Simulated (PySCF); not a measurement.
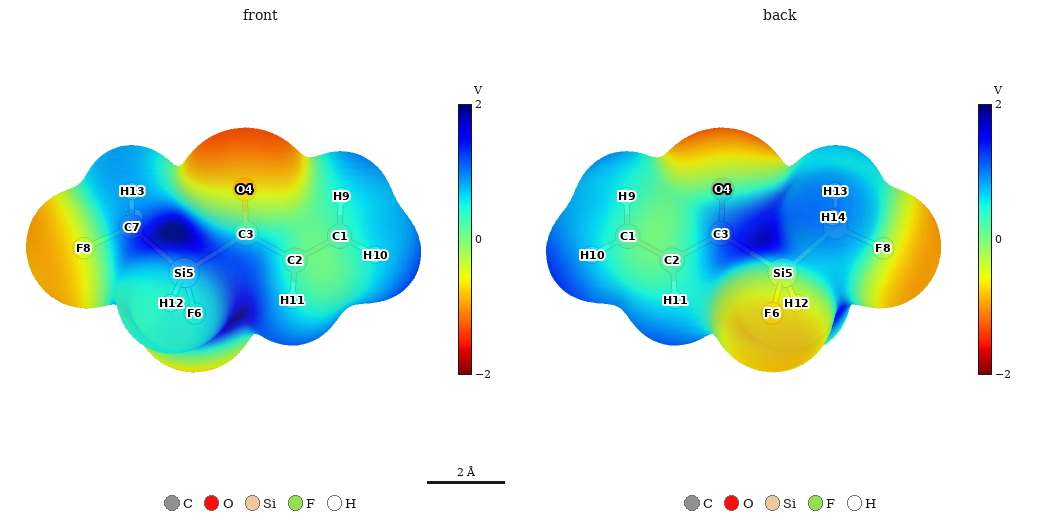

C4H6F2OSi. The molecular electrostatic potential painted on the density surface at 0.002 e/bohr³, seen from the front and from behind; red is negative and blue positive.

Geometry: GFN2-xTB.

The calculation used B3LYP/def2-SVPD, SCF density, gas phase in PySCF.

Input

```
{"job": {"kind": "uv", "xc": "B3LYP", "basis": "def2-SVPD", "nstates": 8, "ntriplets": 3}, "charge": 0, "multiplicity": 1}
C      2.883213     0.705759    -0.173115
C      1.839121    -0.074731     0.083411
C      0.490941     0.482551     0.313078
O      0.276920     1.680887     0.320142
Si    -0.944756    -0.766028     0.620790
F     -0.579871    -2.088494    -0.238227
C     -2.545507     0.001846    -0.083725
F     -3.661997    -0.647341     0.406601
H      2.758118     1.776333    -0.217198
H      3.871913     0.315758    -0.345911
H      1.924223    -1.150341     0.126003
H     -1.059179    -1.215280     1.996034
H     -2.652532     1.052947     0.195344
H     -2.601286    -0.074339    -1.174737
```

Run with:

```sh
OMP_NUM_THREADS=1 python probes_run.py task.json out
```

Question: Which sites attract a positive test charge, and which a negative one?

Answer: A positive charge is drawn to the negative regions and a negative charge to the positive ones. The most negative region (about −1.3 V) lies over O4, the most positive (about +1.9 V) over Si5. O4 is a likely acceptor of a hydrogen bond.

Question: How polar is the molecule by this calculation?

Answer: Its dipole moment is 2.50 D.

Time and hardware: the TDDFT B3LYP/def2-SVPD run behind this (14 atoms in its input) took 1.7 min of wall time on one thread of Intel Xeon at 2.5 GHz, with a peak memory of 0.84 GiB. The host was shared with other jobs, which can slow a run.
